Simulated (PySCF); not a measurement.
# Excited-state calculation of C6H3F3O

The run: excited-state calculation of C6H3F3O, SMILES FC(F)=C(F)c1ccoc1. Method and program: TDA PBE0/def2-SVPD, vertical, gas phase, core orbitals frozen in the response (PySCF 2.14.0).

The geometry comes from this level: GFN2-xTB. It belongs to a series of runs on one base structure; here: PBE0/def2-SVPD; 1 states, TDA; guess sap.

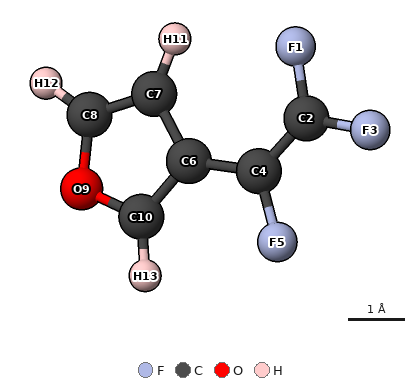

Fig. 1: The structure as given in the input (ball-and-stick view, seen at a tilt; atoms are numbered from 1 in the order of the input). Bond lengths as drawn: C–C 1.33 to 1.44 Å, C–F 1.32 to 1.35 Å, C–H 1.07 Å and C–O 1.33 to 1.34 Å.

Input file:
```
{"job": {"kind": "uv", "xc": "PBE0", "basis": "def2-SVPD", "nstates": 1, "ntriplets": 2, "tda": true, "scf": {"guess": "sap"}}, "charge": 0, "multiplicity": 1}
F     -1.816506     1.175954     1.562677
C     -2.187280     0.606049     0.422278
F     -3.493844     0.729956     0.241275
C     -1.347174    -0.002551    -0.417434
F     -1.870902    -0.537630    -1.540347
C      0.079573    -0.157744    -0.261042
C      0.919586     0.292217     0.800284
C      2.173630    -0.107778     0.466554
O      2.173135    -0.762910    -0.706163
C      0.915392    -0.794280    -1.146351
H      0.622007     0.831984     1.673562
H      3.114580     0.009443     0.965925
H      0.713415    -1.282225    -2.078945
```

The first line tells a small driver script what to run in PySCF; the rest is the geometry in Å.

Hardware: 1 CPU thread, shared host.

Launch command:
```bash
OMP_NUM_THREADS=1 python <driver script> task.json out
```

The program's output:
```
final grid: 129384 points
cycle   1  E = -563.0565530030  dE =  3.668e+01  |g| = 8.506e+00  |ddm| = 3.699e+02
cycle   2  E = -382.6655252230  dE =  1.804e+02  |g| = 1.975e+01  |ddm| = 5.194e+02
cycle   3  E = -544.2416334060  dE = -1.616e+02  |g| = 1.072e+01  |ddm| = 3.919e+02
cycle   4  E = -597.7306553937  dE = -5.349e+01  |g| = 5.204e+00  |ddm| = 5.736e+01
cycle   5  E = -594.3101875123  dE =  3.420e+00  |g| = 5.377e+00  |ddm| = 1.874e+01
cycle   6  E = -603.6300399664  dE = -9.320e+00  |g| = 1.543e+00  |ddm| = 1.720e+01
cycle   7  E = -603.6294336272  dE =  6.063e-04  |g| = 1.412e+00  |ddm| = 4.140e+00
cycle   8  E = -604.0212825072  dE = -3.918e-01  |g| = 4.965e-01  |ddm| = 2.346e+00
cycle   9  E = -604.0705718654  dE = -4.929e-02  |g| = 2.485e-01  |ddm| = 8.230e-01
cycle  10  E = -604.0796957216  dE = -9.124e-03  |g| = 1.323e-01  |ddm| = 5.033e-01
cycle  11  E = -604.0829584647  dE = -3.263e-03  |g| = 5.176e-02  |ddm| = 2.614e-01
cycle  12  E = -604.0834358636  dE = -4.774e-04  |g| = 1.274e-02  |ddm| = 8.276e-02
cycle  13  E = -604.0834617219  dE = -2.586e-05  |g| = 6.742e-03  |ddm| = 2.660e-02
cycle  14  E = -604.0834737053  dE = -1.198e-05  |g| = 9.501e-04  |ddm| = 1.536e-02
cycle  15  E = -604.0834738035  dE = -9.825e-08  |g| = 7.137e-04  |ddm| = 3.291e-03
cycle  16  E = -604.0834739213  dE = -1.177e-07  |g| = 1.335e-04  |ddm| = 1.166e-03
cycle  17  E = -604.0834739257  dE = -4.438e-09  |g| = 3.320e-05  |ddm| = 4.411e-04
cycle  18  E = -604.0834739258  dE = -6.867e-11  |g| = 3.226e-05  |ddm| = 9.437e-05
cycle  19  E = -604.0834739259  dE = -1.837e-10  |g| = 5.823e-06  |ddm| = 4.113e-05
converged SCF energy = -604.0834739259

Static polarisability (au): isotropic 75.320, principal 44.896 75.935 105.128

Singlet excitations
state   eV       nm        f      main configurations
  1   5.7514    215.6   0.01107   H-1->L 0.48, H->L+1 0.48

Triplet excitations (Tamm-Dancoff, eV): 3.3941 4.3553
```

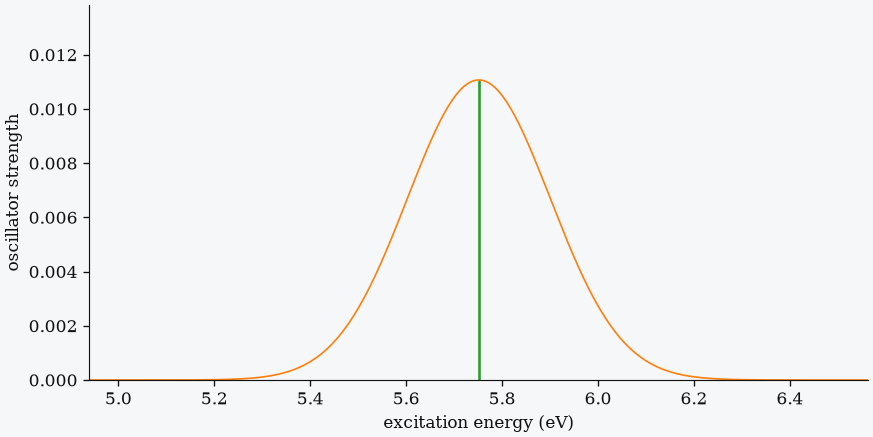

Fig. 2: Computed excitations as sticks (degenerate states added up, dark ones marked on the axis), with a Gaussian envelope of 0.35 eV full width at half maximum, scaled to the tallest. Of the 1 states the lowest lies at 5.75 eV (f = 0.011); the strongest line is at 5.75 eV, or 216 nm (f = 0.011).

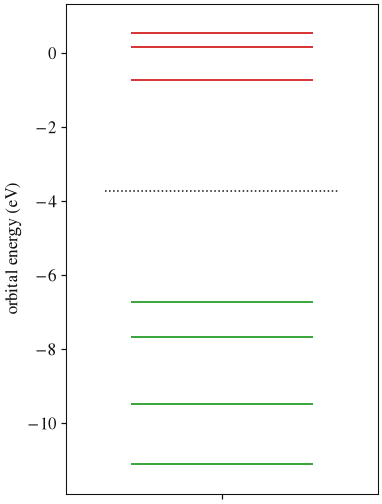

Fig. 3: Orbital energies near the frontier; the dotted line parts filled from empty levels, and levels within 0.02 eV of each other stand side by side. Highest filled −6.72 eV, lowest empty −0.74 eV, 5.98 eV apart.

Summary:

| quantity | value |
| --- | --- |
| outcome | converged |
| total energy | −604.083474 hartree |
| HOMO | −6.72 eV |
| LUMO | −0.74 eV |
| dipole moment | 1.75 D |
| mean polarisability | 75.32 a.u. |
| lowest singlet excitation | 5.75 eV |
| wall time | 93 s |
| peak memory | 1.1 GiB |

Notes:

Settings chosen away from the usual ones: PBE0/def2-SVPD; 1 states, TDA; guess sap.

Hardware used: one thread of Intel Xeon Platinum 8259CL. The machine was shared with other jobs.
